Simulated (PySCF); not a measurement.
**Two runs on CH$_{8}$Ge$_{2}$O**

System: CH$_{8}$Ge$_{2}$O.
Method of the first run: TDDFT LDA/def2-SVPD, vertical, gas phase, core orbitals frozen in the response (PySCF 2.14.0).

The geometry comes from this level: PBE0-D3(BJ)/def2-SVP. Text and figures count atoms from 1; the logs count them from 0 in places.

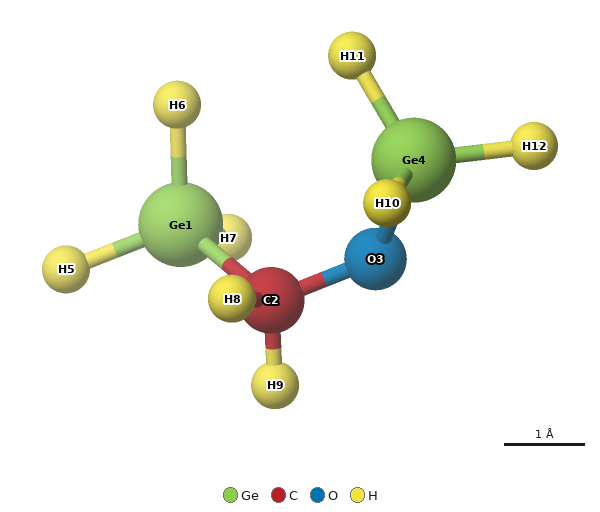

Fig. 1: The structure (ball-and-stick view, seen at a tilt; atoms are numbered from 1 in the order of the input). Sticks mark near contacts. Bond lengths as drawn: C–Ge 1.98 Å, C–H 1.10 to 1.11 Å, C–O 1.41 Å, Ge–H 1.53 to 1.54 Å and Ge–O 1.79 Å.

## Input file, the first run
```
{"job": {"kind": "uv", "xc": "LDA", "basis": "def2-SVPD", "ip": true}, "charge": 0, "multiplicity": 1}
Ge    -1.928692    -0.194359    -0.260234
C     -0.274096    -1.125728     0.293912
O      0.803316    -0.807951    -0.551040
Ge     1.955932     0.488324    -0.126131
H     -3.086625    -0.531740     0.702766
H     -1.692914     1.328721    -0.245182
H     -2.309702    -0.624643    -1.687295
H     -0.068645    -0.905550     1.360573
H     -0.456691    -2.212694     0.235177
H      2.514842     0.191163     1.281332
H      1.238207     1.853327    -0.128639
H      3.033869     0.412470    -1.211550
```

The first line tells a small driver script what to run in PySCF; the rest is the geometry in Å.

Launched with:
```bash
OMP_NUM_THREADS=1 python <driver script> task.json out
```

Hardware: 1 CPU thread, shared host.

## Output (the first run)
```
coarse grid: 44968 points
cycle   1  E = -4264.1127539908  dE = -1.010e+00  |g| = 1.051e+00  |ddm| = 4.004e+00
cycle   2  E = -4262.9389280628  dE =  1.174e+00  |g| = 2.554e+00  |ddm| = 4.520e+00
cycle   3  E = -4264.2167523767  dE = -1.278e+00  |g| = 5.432e-01  |ddm| = 4.021e+00
cycle   4  E = -4264.2675886172  dE = -5.084e-02  |g| = 9.273e-02  |ddm| = 5.965e-01
cycle   5  E = -4264.2685086664  dE = -9.200e-04  |g| = 3.881e-02  |ddm| = 1.393e-01
cycle   6  E = -4264.2689094637  dE = -4.008e-04  |g| = 1.409e-02  |ddm| = 6.195e-02
cycle   7  E = -4264.2689522576  dE = -4.279e-05  |g| = 3.378e-03  |ddm| = 1.586e-02
cycle   8  E = -4264.2689552445  dE = -2.987e-06  |g| = 6.887e-04  |ddm| = 5.520e-03
final grid: 91472 points
cycle   9  E = -4264.2689485182  dE =  1.965e-07  |g| = 1.409e-03  |ddm| = 5.911e-03
cycle  10  E = -4264.2689464950  dE =  2.023e-06  |g| = 3.525e-03  |ddm| = 5.276e-03
cycle  11  E = -4264.2689489076  dE = -2.413e-06  |g| = 2.579e-04  |ddm| = 3.757e-03
cycle  12  E = -4264.2689489274  dE = -1.980e-08  |g| = 2.750e-05  |ddm| = 3.982e-04
cycle  13  E = -4264.2689489276  dE = -1.392e-10  |g| = 5.780e-06  |ddm| = 3.273e-05
converged SCF energy = -4264.2689489276

Static polarisability (au): isotropic 86.793, principal 75.934 80.404 104.040

Singlet excitations
state   eV       nm        f      main configurations
  1   4.9190    252.1   0.00077   H->L 0.99
  2   5.4048    229.4   0.01098   H->L+1 0.98
  3   5.9011    210.1   0.03703   H->L+2 0.94
  4   6.1248    202.4   0.09888   H->L+3 0.84, H->L+4 0.08
  5   6.2676    197.8   0.02283   H-1->L 0.90
  6   6.3362    195.7   0.04005   H->L+4 0.86
  7   6.6046    187.7   0.00669   H->L+5 0.77, H-1->L+1 0.17
  8   6.6848    185.5   0.00183   H->L+6 0.69, H-1->L+1 0.28
  9   6.8151    181.9   0.02906   H-1->L+1 0.42, H->L+6 0.23, H->L+5 0.12
 10   6.9357    178.8   0.00207   H-2->L 0.67, H->L+7 0.28

Triplet excitations (Tamm-Dancoff, eV): 4.6974 5.2735 5.7733 5.8654
Vertical ionisation energy (delta-SCF) = 9.0181 eV
```

The second run used a changed input.

## The two runs side by side

```tsv
quantity	the first run	the second run
outcome	converged	converged
total energy (hartree)	−4264.268949	−4267.495785
HOMO (eV)	−5.99	−10.51
LUMO (eV)	−1.19	2.09
dipole moment (D)	1.27	1.40
lowest excitation (eV)	4.92	7.59
SCF iterations	13	10
strongest computed line (eV)	6.12	8.95
basis functions	183	183
wall time (shared host)	39 s	26 s
```

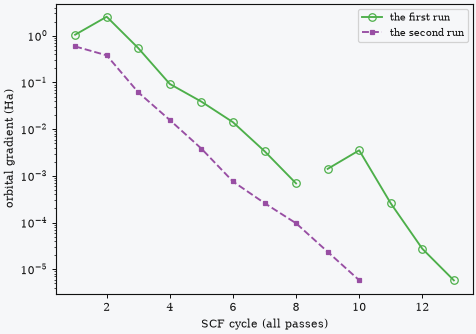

Fig. 2: Convergence of the two runs: orbital gradient against the SCF cycle. A break in a curve parts two SCF passes (coarse and final grid). The first run takes 13 cycles in all, and the second run takes 10.

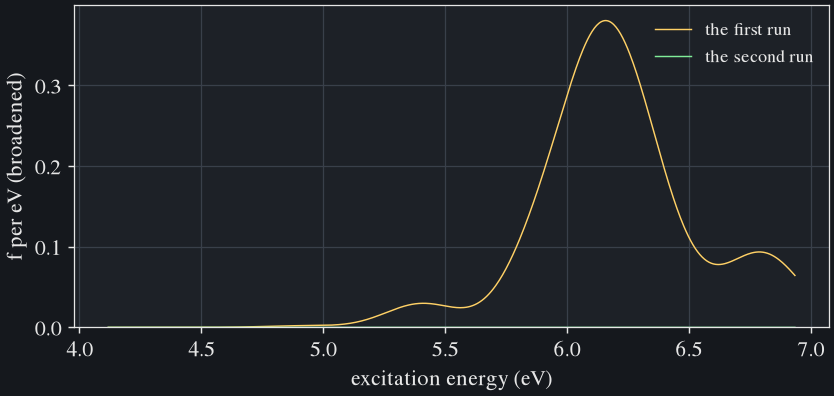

Fig. 3: Absorption of the two runs from their computed states, each broadened by a Gaussian of 0.35 eV full width; the range ends where the shorter list of states ends.

Which change of the input explains these differences?

The change (lines with − go, lines with + come):
```diff
-"xc": "LDA"
+"xc": "HF"
```

The total energies belong to different methods, so their difference says nothing on which is more stable or more accurate. The HOMO goes from −5.99 to −10.51 eV. The LUMO goes from −1.19 to 2.09 eV. The dipole moment goes from 1.27 to 1.40 D. The lowest excitation goes from 4.92 to 7.59 eV. The strongest computed line goes from 6.12 to 8.95 eV (the strongest in each run, whichever transition that is). The method changes from LDA to HF. Exact exchange removes part of the self-interaction error of semilocal functionals, which pushes filled and empty levels apart. The SCF takes 10 iterations against 13.

## Output (the second run)
```
final grid: 91472 points
cycle   1  E = -4267.4056806202  dE = -1.223e+00  |g| = 5.905e-01  |ddm| = 3.705e+00
cycle   2  E = -4267.4687360226  dE = -6.306e-02  |g| = 3.806e-01  |ddm| = 1.146e+00
cycle   3  E = -4267.4944354747  dE = -2.570e-02  |g| = 6.139e-02  |ddm| = 4.453e-01
cycle   4  E = -4267.4957112683  dE = -1.276e-03  |g| = 1.567e-02  |ddm| = 1.881e-01
cycle   5  E = -4267.4957798014  dE = -6.853e-05  |g| = 3.831e-03  |ddm| = 3.517e-02
cycle   6  E = -4267.4957845114  dE = -4.710e-06  |g| = 7.568e-04  |ddm| = 1.048e-02
cycle   7  E = -4267.4957849002  dE = -3.887e-07  |g| = 2.608e-04  |ddm| = 3.211e-03
cycle   8  E = -4267.4957849358  dE = -3.562e-08  |g| = 9.646e-05  |ddm| = 7.808e-04
cycle   9  E = -4267.4957849409  dE = -5.148e-09  |g| = 2.365e-05  |ddm| = 3.072e-04
cycle  10  E = -4267.4957849414  dE = -4.384e-10  |g| = 5.819e-06  |ddm| = 9.315e-05
converged SCF energy = -4267.4957849414

Static polarisability (au): isotropic 73.847, principal 66.629 70.337 84.576

Singlet excitations
state   eV       nm        f      main configurations
  1   7.5852    163.5   0.00592   H->L+2 0.40, H->L+1 0.29
  2   8.2580    150.1   0.06526   H->L 0.40, H->L+3 0.34
  3   8.7877    141.1   0.10476   H->L+4 0.18, H->L+3 0.18, H->L+1 0.15
  4   8.9466    138.6   0.19643   H->L 0.22, H->L+3 0.20, H->L+2 0.18
  5   9.0658    136.8   0.05678   H-1->L+2 0.20, H-1->L+1 0.17, H-3->L+2 0.12
  6   9.1394    135.7   0.00174   H->L+4 0.41, H->L+6 0.14
  7   9.3003    133.3   0.15193   H->L+7 0.15, H->L+5 0.08, H-4->L+2 0.08
  8   9.3961    132.0   0.02698   H->L+6 0.32, H->L+5 0.19
  9   9.5403    130.0   0.00660   H-1->L+2 0.10, H->L+6 0.09, H-1->L+3 0.09
 10   9.6783    128.1   0.08758   H-1->L 0.20, H-1->L+1 0.14

Triplet excitations (Tamm-Dancoff, eV): 7.0440 7.5765 8.0573 8.1599
Vertical ionisation energy (delta-SCF) = 8.4994 eV
```

For both runs: Spin–orbit coupling is left out, which matters for the heavy atoms.

Hardware for the timed runs behind this: one thread of Arm Neoverse V2. The machines were shared with other jobs.
